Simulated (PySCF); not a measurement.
# [F2V(mu-O)2VF2]2-: magnetic exchange

Aim: compute the magnetic exchange of [F2V(mu-O)2VF2]2-.

Computed with PySCF 2.14.0 and routines of our own; the level stands in each step. Atoms count from 0.

## Step 1: The starting structure

8 atoms, charge -2, high-spin multiplicity 5; geometry from: idealised, bond lengths from ionic radii.

The system (edge-sharing dimer): [F2V(mu-O)2VF2]2-. The metals (V(III), V(III)) are 2.50 Å apart; the bridge angle is 94°; the spin sites are atom 0 (2 unpaired) and atom 1 (2 unpaired).

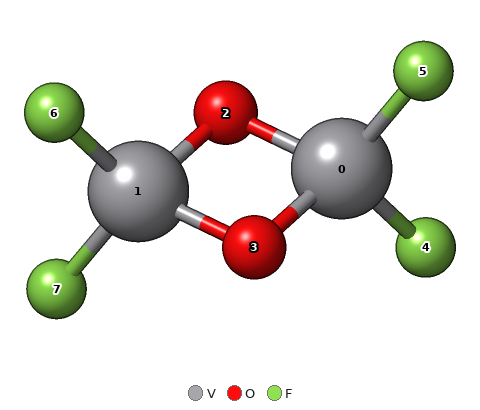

The starting geometry (vanadium grey, oxygen red, fluorine green); sticks join atoms by distance alone.

## Step 2: Magnetic exchange: B3LYP/def2-SVP in water

What the job is given:

```
{"job": {"kind": "bs", "xc": "B3LYP", "basis": "def2-SVP", "grid": 1, "solvent": "water"}, "charge": -2, "high_spin_multiplicity": 5, "spin_sites": [[[0], 2], [[1], 2]]}
V     -1.249000     0.000000    -0.000000
V      1.249000     0.000000    -0.000000
O      0.000000     1.168800    -0.000000
O      0.000000    -1.168800     0.000000
F     -2.268400     0.000000     1.519800
F     -2.268400    -0.000000    -1.519800
F      2.268400    -0.000000    -1.519800
F      2.268400     0.000000     1.519800
```

Level: B3LYP/def2-SVP high-spin and broken-symmetry single points, IEF-PCM water.

The run is started by

```bash
$ OMP_NUM_THREADS=1 python exch_run.py task.json out
```

One launch serves the whole session: the jobs run in the order shown.

The program printed:

```text
high-spin state, multiplicity 5
final grid: 46680 points
cycle   1  E = -2437.2754434074  dE =  1.281e-01  |g| = 1.194e+00  |ddm| = 2.870e+00
cycle   2  E = -2435.3778748337  dE =  1.898e+00  |g| = 2.524e+00  |ddm| = 3.857e+00
cycle   3  E = -2437.4646316617  dE = -2.087e+00  |g| = 7.191e-01  |ddm| = 2.066e+00
cycle   4  E = -2437.7303567267  dE = -2.657e-01  |g| = 2.656e-01  |ddm| = 2.599e+00
cycle   5  E = -2437.7605062043  dE = -3.015e-02  |g| = 1.469e-01  |ddm| = 2.356e-01
cycle   6  E = -2437.7669860589  dE = -6.480e-03  |g| = 6.053e-02  |ddm| = 1.324e-01
cycle   7  E = -2437.7695934902  dE = -2.607e-03  |g| = 8.289e-03  |ddm| = 1.083e-01
cycle   8  E = -2437.7697270017  dE = -1.335e-04  |g| = 4.571e-03  |ddm| = 2.672e-02
cycle   9  E = -2437.7698451953  dE = -1.182e-04  |g| = 2.437e-03  |ddm| = 3.925e-02
cycle  10  E = -2437.7698830635  dE = -3.787e-05  |g| = 1.059e-03  |ddm| = 2.873e-02
cycle  11  E = -2437.7698859084  dE = -2.845e-06  |g| = 8.664e-04  |ddm| = 6.317e-03
cycle  12  E = -2437.7698868954  dE = -9.870e-07  |g| = 2.341e-04  |ddm| = 4.648e-03
cycle  13  E = -2437.7698870016  dE = -1.062e-07  |g| = 3.173e-05  |ddm| = 1.284e-03
cycle  14  E = -2437.7698870034  dE = -1.752e-09  |g| = 1.731e-05  |ddm| = 1.124e-04
converged SCF energy = -2437.7698870034

broken-symmetry state, M_S = 0, start: spins of the second site flipped
final grid: 46680 points
cycle   1  E = -2437.7742794034  dE = -1.229e-02  |g| = 1.454e-02  |ddm| = 2.617e-01
cycle   2  E = -2437.7748607976  dE = -5.814e-04  |g| = 1.362e-02  |ddm| = 6.127e-02
cycle   3  E = -2437.7749224485  dE = -6.165e-05  |g| = 1.104e-02  |ddm| = 1.843e-02
cycle   4  E = -2437.7749881664  dE = -6.572e-05  |g| = 2.902e-03  |ddm| = 1.536e-02
cycle   5  E = -2437.7749934713  dE = -5.305e-06  |g| = 1.448e-03  |ddm| = 4.951e-03
cycle   6  E = -2437.7749945969  dE = -1.126e-06  |g| = 5.000e-04  |ddm| = 2.024e-03
cycle   7  E = -2437.7749950357  dE = -4.389e-07  |g| = 1.918e-04  |ddm| = 1.697e-03
cycle   8  E = -2437.7749952470  dE = -2.113e-07  |g| = 1.460e-04  |ddm| = 1.331e-03
cycle   9  E = -2437.7749954403  dE = -1.933e-07  |g| = 2.640e-05  |ddm| = 2.574e-03
cycle  10  E = -2437.7749954453  dE = -4.951e-09  |g| = 7.500e-06  |ddm| = 3.842e-04
converged SCF energy = -2437.7749954453

<S^2> high spin = 6.0101, broken symmetry = 1.8917
E(HS) - E(BS) = 1121.17 cm-1
J_noodleman = -280.29 cm-1
J_unprojected = -186.86 cm-1
J_yamaguchi = -272.24 cm-1
```

It took 40 s on 1 thread of Arm Neoverse N1, shared host.

In short:

| quantity | value |
| --- | --- |
| J (Yamaguchi) | -272 cm⁻¹ |
| low less high spin, projected | -4.7 kcal/mol |

Mulliken spin populations of the high-spin state:

| atom | value (e) |
| --- | --- |
| V0 | 1.89 |
| V1 | 1.89 |
| O2 | 0.09 |
| O3 | 0.09 |
| F4 | 0.01 |
| F5 | 0.01 |
| F6 | 0.01 |
| F7 | 0.01 |

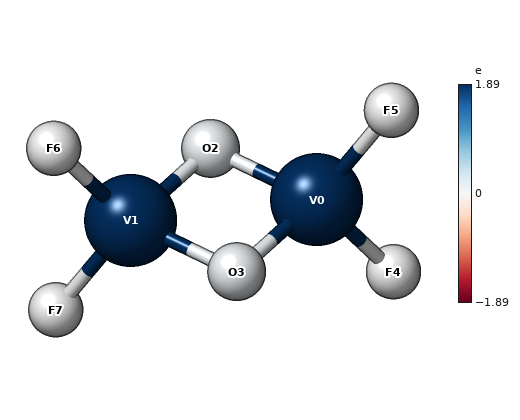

Mulliken spin populations of the high-spin state, as colours on the atoms.

## Step 3: Magnetic exchange: CASSCF and SC-NEVPT2/def2-SVP (4,4) in water

What the job is given:

```
{"job": {"kind": "cas", "xc": "B3LYP", "basis": "def2-SVP", "grid": 1, "active": "magnetic", "zfs": false, "npt": 3, "solvent": "water"}, "charge": -2, "high_spin_multiplicity": 5, "spin_sites": [[[0], 2], [[1], 2]]}
V     -1.249000     0.000000    -0.000000
V      1.249000     0.000000    -0.000000
O      0.000000     1.168800    -0.000000
O      0.000000    -1.168800     0.000000
F     -2.268400     0.000000     1.519800
F     -2.268400    -0.000000    -1.519800
F      2.268400    -0.000000    -1.519800
F      2.268400     0.000000     1.519800
```

Method: CASSCF and SC-NEVPT2/def2-SVP spin states, IEF-PCM water.

The program printed:

```text
start orbitals: natural orbitals of the high-spin B3LYP determinant (converged)
active space: 4 electrons in 4 orbitals, 48 closed; orbitals optimised for multiplicities 5 3 1
macro   0  E = -2432.9800791485  dE =  0.000e+00  |g| = 1.195e+00
macro   1  E = -2433.1014605857  dE = -1.214e-01  |g| = 4.898e-01
macro   2  E = -2433.1225383304  dE = -2.108e-02  |g| = 3.068e-01
macro   3  E = -2433.1263537048  dE = -3.815e-03  |g| = 7.705e-02
macro   4  E = -2433.1269000063  dE = -5.463e-04  |g| = 2.850e-02
macro   5  E = -2433.1272133134  dE = -3.133e-04  |g| = 3.146e-02
macro   6  E = -2433.1276008824  dE = -3.876e-04  |g| = 3.313e-02
macro   7  E = -2433.1278325103  dE = -2.316e-04  |g| = 2.300e-02
macro   8  E = -2433.1279212106  dE = -8.870e-05  |g| = 8.434e-03
macro   9  E = -2433.1279347796  dE = -1.357e-05  |g| = 3.406e-03
macro  10  E = -2433.1279362958  dE = -1.516e-06  |g| = 1.088e-03
macro  11  E = -2433.1279364643  dE = -1.685e-07  |g| = 2.686e-04
macro  12  E = -2433.1279364830  dE = -1.868e-08  |g| = 9.746e-05
CASSCF converged, mean energy = -2433.1279364830
2S+1 = 5  root 0  E(CAS) = -2433.12651137  E(NEVPT2) = -2434.76582564  occupations 1.000 1.000 1.000 1.000
2S+1 = 3  root 0  E(CAS) = -2433.12838432  E(NEVPT2) = -2434.76968547  occupations 1.122 1.000 1.000 0.878
2S+1 = 1  root 0  E(CAS) = -2433.12891376  E(NEVPT2) = -2434.77095715  occupations 1.163 1.000 1.000 0.837
```

Wall time 16 s (1 thread of Arm Neoverse N1, shared host).

The solvent's field is frozen at that of the high-spin determinant; only differences between these total energies have meaning.

Key values:

```
                   quantity          value
                 J (CASSCF)      -103 cm⁻¹
                 J (NEVPT2)      -212 cm⁻¹
low less high spin (NEVPT2)  -3.2 kcal/mol
         diradical index y0           1.00
```

## Step 4: Magnetic exchange: LC-wPBE/def2-SVP in water

What the job is given:

```
{"job": {"kind": "bs", "xc": "LC-wPBE", "basis": "def2-SVP", "grid": 1, "solvent": "water"}, "charge": -2, "high_spin_multiplicity": 5, "spin_sites": [[[0], 2], [[1], 2]]}
V     -1.249000     0.000000    -0.000000
V      1.249000     0.000000    -0.000000
O      0.000000     1.168800    -0.000000
O      0.000000    -1.168800     0.000000
F     -2.268400     0.000000     1.519800
F     -2.268400    -0.000000    -1.519800
F      2.268400    -0.000000    -1.519800
F      2.268400     0.000000     1.519800
```

Level: LC-wPBE/def2-SVP high-spin and broken-symmetry single points, IEF-PCM water.

The program printed:

```text
high-spin state, multiplicity 5
final grid: 46680 points
cycle   1  E = -2437.0624889622  dE = -5.903e-03  |g| = 2.934e-02  |ddm| = 1.473e-01
cycle   2  E = -2437.0630564000  dE = -5.674e-04  |g| = 2.222e-02  |ddm| = 5.952e-02
cycle   3  E = -2437.0632915284  dE = -2.351e-04  |g| = 1.122e-02  |ddm| = 2.346e-02
cycle   4  E = -2437.0633877306  dE = -9.620e-05  |g| = 3.519e-03  |ddm| = 1.530e-02
cycle   5  E = -2437.0634260448  dE = -3.831e-05  |g| = 1.804e-03  |ddm| = 1.350e-02
cycle   6  E = -2437.0634433030  dE = -1.726e-05  |g| = 1.286e-03  |ddm| = 7.875e-03
cycle   7  E = -2437.0634493368  dE = -6.034e-06  |g| = 6.127e-04  |ddm| = 6.343e-03
cycle   8  E = -2437.0634514764  dE = -2.140e-06  |g| = 4.935e-04  |ddm| = 3.092e-03
cycle   9  E = -2437.0634538703  dE = -2.394e-06  |g| = 3.237e-04  |ddm| = 4.581e-03
cycle  10  E = -2437.0634553407  dE = -1.470e-06  |g| = 1.581e-04  |ddm| = 4.828e-03
cycle  11  E = -2437.0634561220  dE = -7.814e-07  |g| = 3.841e-05  |ddm| = 3.250e-03
cycle  12  E = -2437.0634561294  dE = -7.334e-09  |g| = 1.171e-05  |ddm| = 3.714e-04
converged SCF energy = -2437.0634561294

broken-symmetry state, M_S = 0, start: spins of the second site flipped
final grid: 46680 points
cycle   1  E = -2437.0654791343  dE = -8.271e-03  |g| = 2.407e-02  |ddm| = 1.365e-01
cycle   2  E = -2437.0670558855  dE = -1.577e-03  |g| = 1.156e-02  |ddm| = 6.175e-02
cycle   3  E = -2437.0675530010  dE = -4.971e-04  |g| = 7.921e-03  |ddm| = 4.844e-02
cycle   4  E = -2437.0676005862  dE = -4.759e-05  |g| = 2.563e-03  |ddm| = 1.037e-02
cycle   5  E = -2437.0676145812  dE = -1.399e-05  |g| = 8.519e-04  |ddm| = 8.446e-03
cycle   6  E = -2437.0676152428  dE = -6.616e-07  |g| = 4.049e-04  |ddm| = 1.310e-03
cycle   7  E = -2437.0676154137  dE = -1.708e-07  |g| = 1.463e-04  |ddm| = 7.045e-04
cycle   8  E = -2437.0676154454  dE = -3.173e-08  |g| = 4.541e-05  |ddm| = 3.466e-04
cycle   9  E = -2437.0676154548  dE = -9.366e-09  |g| = 3.095e-05  |ddm| = 1.962e-04
converged SCF energy = -2437.0676154548

<S^2> high spin = 6.0094, broken symmetry = 1.9431
E(HS) - E(BS) = 912.87 cm-1
J_noodleman = -228.22 cm-1
J_unprojected = -152.14 cm-1
J_yamaguchi = -224.49 cm-1
```

Run time: 31 s. Hardware: 1 thread of Arm Neoverse N1, shared host.

From this job:

| quantity | value |
| --- | --- |
| J (Yamaguchi) | -224 cm⁻¹ |
| low less high spin, projected | -3.9 kcal/mol |

## Step 5: Magnetic exchange: CASSCF and SC-NEVPT2/ANO-RCC-MB, X2C (4,4) in water

What the job is given:

```
{"job": {"kind": "cas", "xc": "B3LYP", "basis": "ANO-RCC-MB", "grid": 1, "active": "magnetic", "zfs": false, "npt": 3, "solvent": "water", "x2c": true, "conv": 0.001}, "charge": -2, "high_spin_multiplicity": 5, "spin_sites": [[[0], 2], [[1], 2]]}
V     -1.249000     0.000000    -0.000000
V      1.249000     0.000000    -0.000000
O      0.000000     1.168800    -0.000000
O      0.000000    -1.168800     0.000000
F     -2.268400     0.000000     1.519800
F     -2.268400    -0.000000    -1.519800
F      2.268400    -0.000000    -1.519800
F      2.268400     0.000000     1.519800
```

Method: CASSCF and SC-NEVPT2/ANO-RCC-MB spin states, scalar X2C, IEF-PCM water.

The program printed:

```text
start orbitals: natural orbitals of the high-spin B3LYP determinant (converged)
active space: 4 electrons in 4 orbitals, 48 closed; orbitals optimised for multiplicities 5 3 1
macro   0  E = -2444.3975514889  dE =  0.000e+00  |g| = 8.506e-01
macro   1  E = -2444.4602839638  dE = -6.273e-02  |g| = 4.555e-01
macro   2  E = -2444.4791811061  dE = -1.890e-02  |g| = 1.152e-01
macro   3  E = -2444.4812815847  dE = -2.100e-03  |g| = 4.893e-02
macro   4  E = -2444.4822045112  dE = -9.229e-04  |g| = 8.619e-02
macro   5  E = -2444.4848045050  dE = -2.600e-03  |g| = 5.666e-02
macro   6  E = -2444.4864758926  dE = -1.671e-03  |g| = 2.749e-02
macro   7  E = -2444.4866833587  dE = -2.075e-04  |g| = 1.874e-02
macro   8  E = -2444.4867540967  dE = -7.074e-05  |g| = 2.644e-02
macro   9  E = -2444.4868359218  dE = -8.183e-05  |g| = 8.019e-03
macro  10  E = -2444.4868493920  dE = -1.347e-05  |g| = 4.107e-03
macro  11  E = -2444.4868577669  dE = -8.375e-06  |g| = 1.580e-03
macro  12  E = -2444.4868590950  dE = -1.328e-06  |g| = 1.291e-03
macro  13  E = -2444.4868600950  dE = -1.000e-06  |g| = 8.432e-04
macro  14  E = -2444.4868605847  dE = -4.897e-07  |g| = 8.234e-04
CASSCF converged, mean energy = -2444.4868605847
2S+1 = 5  root 0  E(CAS) = -2444.49298531  E(NEVPT2) = -2445.07168813  occupations 1.000 1.000 1.000 1.000
2S+1 = 3  root 0  E(CAS) = -2444.48645915  E(NEVPT2) = -2445.04688891  occupations 1.988 1.000 1.000 0.012
2S+1 = 1  root 0  E(CAS) = -2444.48113729  E(NEVPT2) = -2445.04563882  occupations 1.986 1.013 0.991 0.011
```

It took 22 s on 1 thread of Arm Neoverse N1, shared host.

The solvent's field is frozen at that of the high-spin determinant; only differences between these total energies have meaning.

J and the spin gap of this run are not to be taken as properties: the spin states don't follow one Heisenberg ladder (J from the intervals: 1361, 137 cm⁻¹).

## Step 6: Magnetic exchange: B3LYP/def2-SVP in water, other SCF options

What the job is given:

```
{"job": {"kind": "bs", "xc": "B3LYP", "basis": "def2-SVP", "grid": 1, "solvent": "water", "scf": {"guess": "huckel", "max_cycle": 91}}, "charge": -2, "high_spin_multiplicity": 5, "spin_sites": [[[0], 2], [[1], 2]]}
V     -1.249000     0.000000    -0.000000
V      1.249000     0.000000    -0.000000
O      0.000000     1.168800    -0.000000
O      0.000000    -1.168800     0.000000
F     -2.268400     0.000000     1.519800
F     -2.268400    -0.000000    -1.519800
F      2.268400    -0.000000    -1.519800
F      2.268400     0.000000     1.519800
```

Level: B3LYP/def2-SVP high-spin and broken-symmetry single points, IEF-PCM water.

The program printed:

```text
high-spin state, multiplicity 5
final grid: 46680 points
cycle   1  E = -2411.0693569911  dE =  2.503e+01  |g| = 7.769e+00  |ddm| = 5.923e+00
cycle   2  E = -2347.5133507820  dE =  6.356e+01  |g| = 1.087e+01  |ddm| = 3.742e+01
cycle   3  E = -2436.2563195477  dE = -8.874e+01  |g| = 1.998e+00  |ddm| = 3.866e+01
cycle   4  E = -2434.3750498213  dE =  1.881e+00  |g| = 2.399e+00  |ddm| = 1.181e+01
cycle   5  E = -2437.5866767165  dE = -3.212e+00  |g| = 6.589e-01  |ddm| = 1.154e+01
cycle   6  E = -2437.6944493697  dE = -1.078e-01  |g| = 4.361e-01  |ddm| = 6.678e-01
cycle   7  E = -2437.7670613616  dE = -7.261e-02  |g| = 4.528e-02  |ddm| = 3.438e-01
cycle   8  E = -2437.7691636612  dE = -2.102e-03  |g| = 1.052e-02  |ddm| = 1.111e-01
cycle   9  E = -2437.7695976560  dE = -4.340e-04  |g| = 6.442e-03  |ddm| = 6.027e-02
cycle  10  E = -2437.7698281409  dE = -2.305e-04  |g| = 2.833e-03  |ddm| = 5.809e-02
cycle  11  E = -2437.7698828081  dE = -5.467e-05  |g| = 1.031e-03  |ddm| = 3.586e-02
cycle  12  E = -2437.7698868185  dE = -4.010e-06  |g| = 4.228e-04  |ddm| = 1.077e-02
cycle  13  E = -2437.7698869732  dE = -1.547e-07  |g| = 2.224e-04  |ddm| = 1.964e-03
cycle  14  E = -2437.7698870014  dE = -2.827e-08  |g| = 3.306e-05  |ddm| = 8.814e-04
cycle  15  E = -2437.7698870035  dE = -2.043e-09  |g| = 1.115e-05  |ddm| = 3.080e-04
converged SCF energy = -2437.7698870035

broken-symmetry state, M_S = 0, start: spins of the second site flipped
final grid: 46680 points
cycle   1  E = -2437.7742797558  dE = -1.229e-02  |g| = 1.452e-02  |ddm| = 2.616e-01
cycle   2  E = -2437.7748618525  dE = -5.821e-04  |g| = 1.352e-02  |ddm| = 6.124e-02
cycle   3  E = -2437.7749225295  dE = -6.068e-05  |g| = 1.105e-02  |ddm| = 1.841e-02
cycle   4  E = -2437.7749881863  dE = -6.566e-05  |g| = 2.903e-03  |ddm| = 1.532e-02
cycle   5  E = -2437.7749934834  dE = -5.297e-06  |g| = 1.448e-03  |ddm| = 4.944e-03
cycle   6  E = -2437.7749946057  dE = -1.122e-06  |g| = 4.986e-04  |ddm| = 2.018e-03
cycle   7  E = -2437.7749950401  dE = -4.344e-07  |g| = 1.909e-04  |ddm| = 1.687e-03
cycle   8  E = -2437.7749952486  dE = -2.085e-07  |g| = 1.454e-04  |ddm| = 1.319e-03
cycle   9  E = -2437.7749954403  dE = -1.917e-07  |g| = 2.644e-05  |ddm| = 2.559e-03
cycle  10  E = -2437.7749954453  dE = -5.009e-09  |g| = 7.363e-06  |ddm| = 3.869e-04
converged SCF energy = -2437.7749954453

<S^2> high spin = 6.0101, broken symmetry = 1.8917
E(HS) - E(BS) = 1121.17 cm-1
J_noodleman = -280.29 cm-1
J_unprojected = -186.86 cm-1
J_yamaguchi = -272.24 cm-1
```

It took 42 s on 1 thread of Arm Neoverse N1, shared host.

In short:

```csv
quantity,value
J (Yamaguchi),-272 cm⁻¹
"low less high spin, projected",-4.7 kcal/mol
```

## Step 7: The levels compared

J for H = −2J S1·S2; the gap is low spin less high spin (projected; unprojected where the broken-symmetry state collapsed; or NEVPT2):

```csv
step,level,geometry,J (cm⁻¹),gap (kcal/mol),time
2,B3LYP/def2-SVP in water,one,-272,-4.7,40 s
3,"CASSCF and SC-NEVPT2/def2-SVP (4,4) in water",one,-212,-3.2,16 s
4,LC-wPBE/def2-SVP in water,one,-224,-3.9,31 s
6,"B3LYP/def2-SVP in water, other SCF options",one,-272,-4.7,42 s
```

CASSCF times leave out a start SCF that an earlier step had already made.

## Step 8: Summary of results

| quantity | value |
| --- | --- |
| J (Yamaguchi) (step 2, B3LYP/def2-SVP in water) | -272 cm⁻¹ |
| low less high spin, projected (step 2, B3LYP/def2-SVP in water) | -4.7 kcal/mol |
| J | -272 (B3LYP/def2-SVP in water) to -212 cm⁻¹ (CASSCF and SC-NEVPT2/def2-SVP (4,4) in water) |

Step 5 is set aside for J and the spin gap: the spin states don't follow one Heisenberg ladder (J from the intervals: 1361, 137 cm⁻¹). The levels with a meaningful J put the low-spin state lower (antiferromagnetic coupling), from -272 to -212 cm⁻¹.
